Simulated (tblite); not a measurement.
## AlH2ClO2F: molecular dynamics

AlH2ClO2F, multiplicity 2, computed with GFN2-xTB Langevin dynamics, gas phase (tblite 0.8.0).

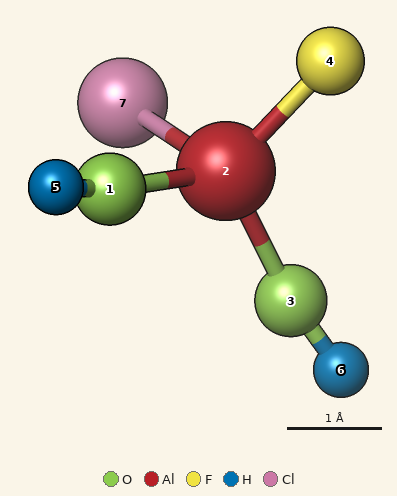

Figure 1. The starting structure (ball-and-stick view, seen at a tilt; atoms are numbered from 1 in the order of the input). Sticks mark near contacts.

## Input
```
{"job": {"kind": "md", "xc": "GFN2-xTB", "basis": "xTB", "temperature": 100.0, "steps": 4000}, "charge": 0, "multiplicity": 2, "parts": [{"atoms": "0-5", "charge": 0, "multiplicity": 1}, {"atoms": "6-6", "charge": 0, "multiplicity": 2}]}
O     -1.103555    -0.936620     0.325892
Al     0.069160    -0.016417    -0.419533
O      1.648570    -0.518940    -0.262526
F     -0.127735     1.633440    -0.220660
H     -1.822876    -1.265102     0.842340
H      2.559723    -0.660616    -0.060503
Cl    -0.321998    -0.480481    -2.493206
```

The first line tells a small driver script what to run in tblite; the rest is the geometry in Å.

Command:
```bash
OMP_NUM_THREADS=1 python <driver script> task.json out
```

## The program's output
```
t/fs     T/K      E/eV
    0.0   137.4   -535.32530
   75.0   125.0   -535.25062
  150.0    99.6   -535.26750
  225.0    64.7   -535.27403
  300.0    62.0   -535.27475
  375.0    59.9   -535.28431
  450.0    52.9   -535.24599
  525.0   100.6   -535.27076
  600.0   125.2   -535.30547
  675.0   188.4   -535.25512
  750.0   215.0   -535.28677
  825.0    93.7   -535.24188
  900.0    80.1   -535.24011
  975.0   191.1   -535.26105
 1050.0   105.1   -535.23643
 1125.0    85.5   -535.25576
 1200.0   103.8   -535.26593
 1275.0    90.1   -535.26657
 1350.0    88.4   -535.28148
 1425.0    52.6   -535.23137
 1500.0    64.0   -535.26837
 1575.0   134.3   -535.26131
 1650.0    77.7   -535.22861
 1725.0    78.5   -535.27705
 1800.0    52.2   -535.24521
 1875.0    98.0   -535.21642
 1950.0    64.9   -535.19960
```

## Trajectory as extended XYZ (Å, eV, eV/Å), 14 of the 27 frames kept, from step=0 to step=3900
```
7
Properties=species:S:1:pos:R:3:forces:R:3 step=0 time_fs=0.0 energy=-535.32530 temperature=137.4
O    -1.2323   -0.6159    0.6528   -0.0090  -0.0010  -0.0050
Al   -0.0596    0.3043   -0.0926    0.0040   0.0010  -0.0030
O     1.5198   -0.1983    0.0644   -0.0130   0.0050  -0.0010
F    -0.2565    1.9541    0.1062   -0.0020   0.0000   0.0000
H    -1.9516   -0.9444    1.1692    0.0090   0.0000   0.0030
H     2.4310   -0.3399    0.2664    0.0090  -0.0060   0.0020
Cl   -0.4508   -0.1598   -2.1663    0.0020   0.0000   0.0030
7
Properties=species:S:1:pos:R:3:forces:R:3 step=300 time_fs=150.0 energy=-535.26750 temperature=99.6
O    -1.3282   -0.7461    0.6633    0.5280   0.4460  -0.3870
Al   -0.1250    0.2183   -0.0386   -1.2510   0.3890   0.3830
O     1.4311   -0.1997    0.2318    1.2080  -0.1930   0.2200
F    -0.3541    1.8988    0.1409   -0.0640  -0.3940   0.0000
H    -2.0896   -1.0541    1.1266   -0.0340  -0.0340   0.0560
H     2.3578   -0.0877    0.4160   -0.3020  -0.1180  -0.0200
Cl   -0.2847   -0.1125   -2.1345   -0.0850  -0.0970  -0.2530
7
Properties=species:S:1:pos:R:3:forces:R:3 step=600 time_fs=300.0 energy=-535.27475 temperature=62.0
O    -1.3215   -0.9035    0.7103   -0.1820  -0.3350   0.3100
Al   -0.1145    0.0838    0.1637    0.4710   0.1350  -0.3090
O     1.4964   -0.3150    0.4302    0.5870  -0.0460  -0.0810
F    -0.3057    1.7271    0.3863   -0.2020   0.0800   0.0430
H    -1.7645   -1.5584    1.2391    0.0860   0.2440  -0.2030
H     2.4519   -0.2226    0.4860   -0.7920  -0.0810  -0.0010
Cl   -0.2718   -0.2189   -2.0123    0.0320   0.0010   0.2420
7
Properties=species:S:1:pos:R:3:forces:R:3 step=900 time_fs=450.0 energy=-535.24599 temperature=52.9
O    -1.2061   -0.9662    0.7733   -1.2910   0.0950   0.5850
Al   -0.0783    0.0318    0.0317    0.2550   0.1500   0.2750
O     1.4899   -0.4651    0.3820    0.5060   0.3550  -0.0200
F    -0.3560    1.6838    0.2456    0.0480  -0.2880  -0.1340
H    -2.0628   -0.9625    1.2390    1.1020  -0.1180  -0.5560
H     2.4049   -0.2739    0.6015   -0.6410  -0.2220  -0.1230
Cl   -0.3769   -0.5410   -2.0157    0.0210   0.0270  -0.0270
7
Properties=species:S:1:pos:R:3:forces:R:3 step=1200 time_fs=600.0 energy=-535.30547 temperature=125.2
O    -1.4170   -0.7161    0.8462    0.2080   0.0670  -0.2270
Al   -0.1719    0.1466    0.1442   -0.1790  -0.1980   0.0830
O     1.3205   -0.4596    0.5308   -0.0070   0.0860  -0.1000
F    -0.3695    1.7901    0.2573    0.0620   0.2220  -0.0040
H    -2.1930   -1.0007    1.2869   -0.3420  -0.1040   0.1910
H     2.1330   -0.8142    0.8386    0.2740  -0.0640   0.0980
Cl   -0.3646   -0.3935   -1.9299   -0.0160  -0.0080  -0.0410
7
Properties=species:S:1:pos:R:3:forces:R:3 step=1500 time_fs=750.0 energy=-535.28677 temperature=215.0
O    -1.5491   -0.6038    0.7605    0.4890   0.4310  -0.2980
Al   -0.2235    0.2545    0.2263   -0.0140  -0.1910  -0.1090
O     1.2613   -0.4212    0.6161   -0.5090   0.1100  -0.1450
F    -0.3578    1.9106    0.3455   -0.0310   0.0890   0.1250
H    -2.1635   -1.2216    1.0941   -0.4240  -0.3420   0.2320
H     2.0602   -0.4339    1.1031    0.4910  -0.0350   0.1800
Cl   -0.1975   -0.0089   -1.9302   -0.0020  -0.0620   0.0140
7
Properties=species:S:1:pos:R:3:forces:R:3 step=1800 time_fs=900.0 energy=-535.24011 temperature=80.1
O    -1.4648   -0.5938    0.5456   -0.1140  -0.5670   0.4230
Al   -0.0883    0.3330    0.2032    0.2240  -0.7870   0.2340
O     1.4668   -0.3948    0.3749   -1.4100   0.2610  -0.1730
F    -0.2071    1.8642    0.8314    0.0010   0.1070  -0.0360
H    -2.0147   -1.2980    0.9244    0.6230   0.8310  -0.4470
H     2.3836   -0.2294    0.4398    0.6640   0.0730   0.1100
Cl   -0.2155    0.2097   -1.9361    0.0130   0.0820  -0.1100
7
Properties=species:S:1:pos:R:3:forces:R:3 step=2100 time_fs=1050.0 energy=-535.23643 temperature=105.1
O    -1.1858   -0.9459    0.2568   -1.1710  -1.2020   0.9470
Al   -0.0620    0.2601   -0.0380   -0.6430   0.0010  -0.1950
O     1.5003   -0.1912    0.1614    0.3670  -0.1070   0.0380
F    -0.3970    1.8046    0.4850   -0.0950   0.0560   0.1030
H    -1.8029   -1.5914    0.6883    1.1400   1.3150  -0.8800
H     2.3117   -0.4377    0.5582    0.4100  -0.0720   0.1050
Cl   -0.2713    0.3291   -2.1821   -0.0080   0.0090  -0.1190
7
Properties=species:S:1:pos:R:3:forces:R:3 step=2400 time_fs=1200.0 energy=-535.26593 temperature=103.8
O    -1.1465   -1.1202    0.3535   -0.4880  -0.9620   0.4740
Al   -0.1674    0.1490   -0.0722    0.1160   0.4760  -0.1210
O     1.5148    0.0021   -0.0959   -0.9220  -0.1800   0.0020
F    -0.7110    1.6605    0.4865    0.1300  -0.4510  -0.0500
H    -1.6164   -1.8883    0.7259    0.6590   1.0830  -0.5200
H     2.4048    0.2263    0.0813    0.5310   0.1210   0.1000
Cl   -0.3634    0.3780   -2.2404   -0.0270  -0.0870   0.1160
7
Properties=species:S:1:pos:R:3:forces:R:3 step=2700 time_fs=1350.0 energy=-535.28148 temperature=88.4
O    -1.1925   -1.1501    0.2499    0.6160   0.6250  -0.2980
Al   -0.1651    0.1274   -0.1037   -0.6900   0.1650   0.2220
O     1.4845    0.0635   -0.0330    0.3830  -0.1370   0.2170
F    -0.7467    1.5188    0.6707    0.0350  -0.1750  -0.1360
H    -1.6957   -1.8912    0.5114   -0.3210  -0.4520   0.1790
H     2.3227    0.1592    0.3943    0.0260  -0.0200  -0.1190
Cl   -0.3942    0.3154   -2.2313   -0.0480  -0.0060  -0.0660
7
Properties=species:S:1:pos:R:3:forces:R:3 step=3000 time_fs=1500.0 energy=-535.26837 temperature=64.0
O    -1.0777   -1.4259    0.1017    0.3540   0.1660  -0.1970
Al   -0.0978   -0.0982   -0.0819   -0.0080   0.2430   0.2430
O     1.5142   -0.2951    0.2792    0.6750   0.1790   0.0400
F    -0.7660    1.2521    0.6774    0.0420   0.0600  -0.0010
H    -1.8004   -1.9938    0.2646   -0.4110  -0.3990   0.1300
H     2.4220   -0.1457    0.5596   -0.7850  -0.1810  -0.2410
Cl   -0.4128    0.3808   -2.1623    0.1320  -0.0680   0.0260
7
Properties=species:S:1:pos:R:3:forces:R:3 step=3300 time_fs=1650.0 energy=-535.22861 temperature=77.7
O    -1.1409   -1.4206   -0.0763   -1.5580  -1.8370   0.1130
Al   -0.2727   -0.0679   -0.0834    1.4120   0.8550  -0.2980
O     1.3927   -0.2587    0.1607    0.8310   0.2360   0.5600
F    -0.9011    1.1928    0.7729   -0.2440   0.4290   0.1680
H    -1.8163   -2.0894    0.0736    0.6500   0.5420  -0.1390
H     2.2378   -0.0724    0.6059   -1.0360  -0.2300  -0.5970
Cl   -0.0518    0.4106   -2.2107   -0.0550   0.0050   0.1940
7
Properties=species:S:1:pos:R:3:forces:R:3 step=3600 time_fs=1800.0 energy=-535.24521 temperature=52.2
O    -1.2214   -1.4652   -0.0654    0.5830   0.6060   0.1740
Al   -0.2180   -0.0590   -0.0080   -0.1190  -1.2090  -0.3690
O     1.4271   -0.3515    0.2029   -0.0520  -0.0240   0.3920
F    -0.9192    1.1620    0.8393   -0.1170   0.4070   0.2430
H    -1.8220   -2.1093    0.2821   -0.0350   0.0480  -0.0900
H     2.1703   -0.4984    0.7827   -0.2440   0.1010  -0.3180
Cl   -0.2708    0.2897   -2.1297   -0.0160   0.0700  -0.0310
7
Properties=species:S:1:pos:R:3:forces:R:3 step=3900 time_fs=1950.0 energy=-535.19960 temperature=64.9
O    -0.9902   -1.5984    0.1450    0.4780   1.1160  -0.1580
Al   -0.3764   -0.0338   -0.0309    0.8510  -0.3250   0.2140
O     1.3569    0.0159    0.1316   -0.4090   0.1500  -0.2200
F    -1.2188    1.2005    0.7485    0.3010  -0.4100  -0.2560
H    -1.5448   -2.3495    0.1559   -0.3160  -0.4390   0.0900
H     2.3099    0.1441    0.0658   -0.8500  -0.0990   0.1490
Cl   -0.3545    0.2768   -2.1840   -0.0550   0.0070   0.1820
```

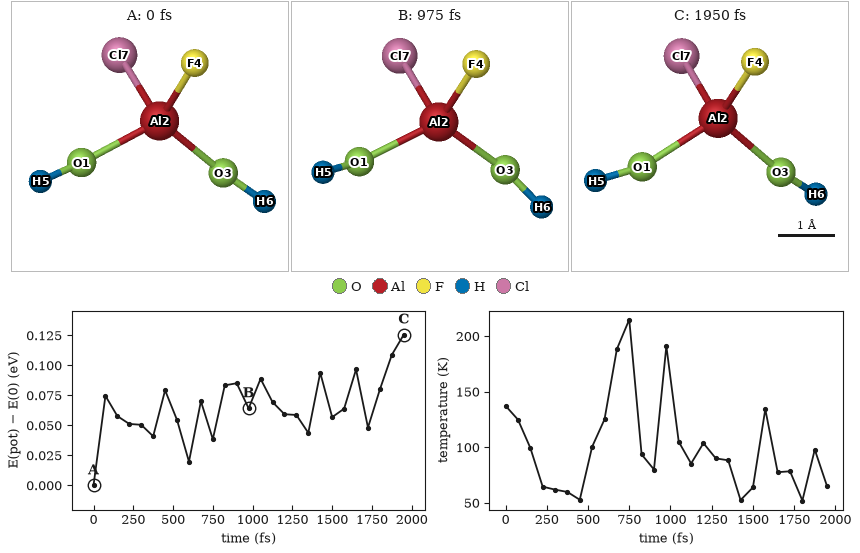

Figure 2. Frames of the molecular dynamics (ball-and-stick, seen at a tilt) above the curves, on which the letters mark them. The trajectory kept here has 27 frames over 1950 fs. The temperature starts at 137 K, ranges from 52 to 215 K and averages 92 K over the second half. The potential energy ends 0.126 eV above its first value. After an unweighted best fit of the last frame on the first, the root-mean-square displacement is 0.15 Å, and H6 has moved furthest (0.24 Å).

## Results in brief

```csv
quantity,value
outcome,finished
mean temperature over the second half,92 K
trajectory,"27 frames kept, 1950 fs"
hardware,"1 CPU thread, shared host"
wall time,17 s
peak memory,0.18 GiB
```

Hardware: one thread of AMD EPYC 9R14. The machine was shared with other jobs.
